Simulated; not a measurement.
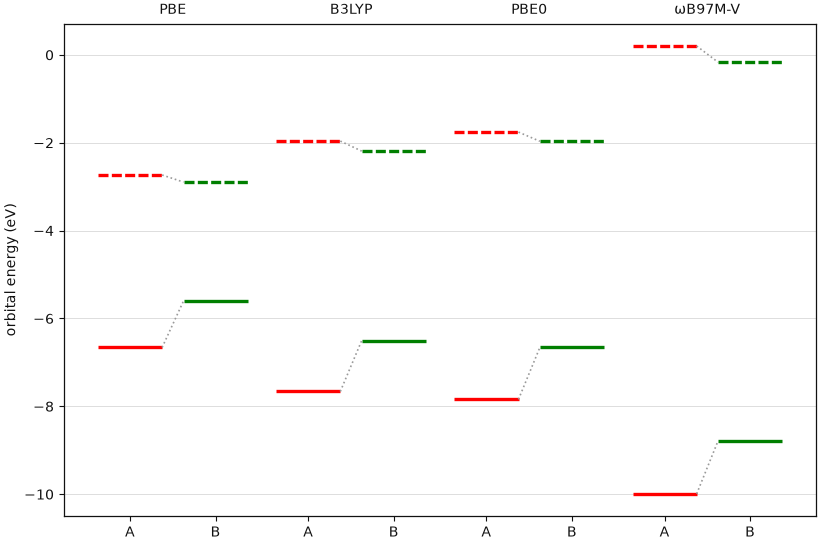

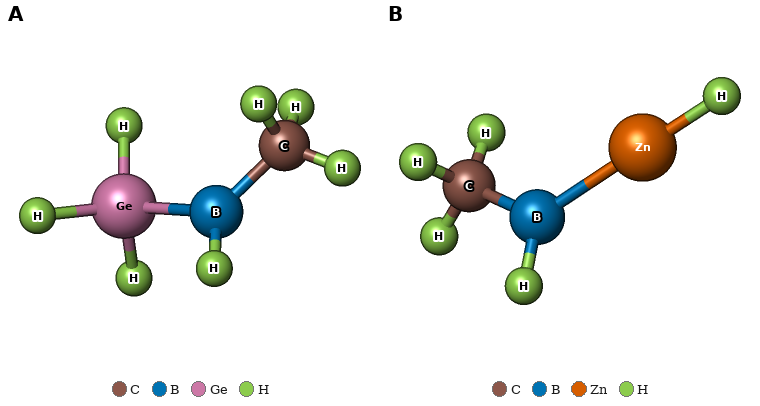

One change: A, CH₇BGe (SMILES C[BH][GeH3]), becomes B, CH₅BZn (SMILES C[BH][ZnH]). GeH₃ on B is replaced by ZnH. HOMO (solid) and LUMO (dashed) computed in def2-TZVPP at PBE0-D4/def2-TZVP geometries, both minima by their frequencies, gas phase. Empty levels above zero depend strongly on the basis.

What does the change do to HOMO and LUMO?

PBE: the HOMO rises by 1.06 eV, the LUMO falls by 0.16 eV, and the separation goes from 3.93 to 2.71 eV. B3LYP: the HOMO rises by 1.16 eV, the LUMO falls by 0.23 eV, and the separation goes from 5.70 to 4.31 eV. PBE0: the HOMO rises by 1.18 eV, the LUMO falls by 0.21 eV, and the separation goes from 6.08 to 4.69 eV. ωB97M-V: the HOMO rises by 1.21 eV, the LUMO falls by 0.37 eV, and the separation goes from 10.19 to 8.62 eV.

Do the functionals agree on the effect?

They agree on the direction for both levels; the HOMO shift lies between 1.06 and 1.21 eV and the LUMO shift between −0.37 and −0.16 eV, while the separations themselves differ by up to 6.3 eV between functionals.
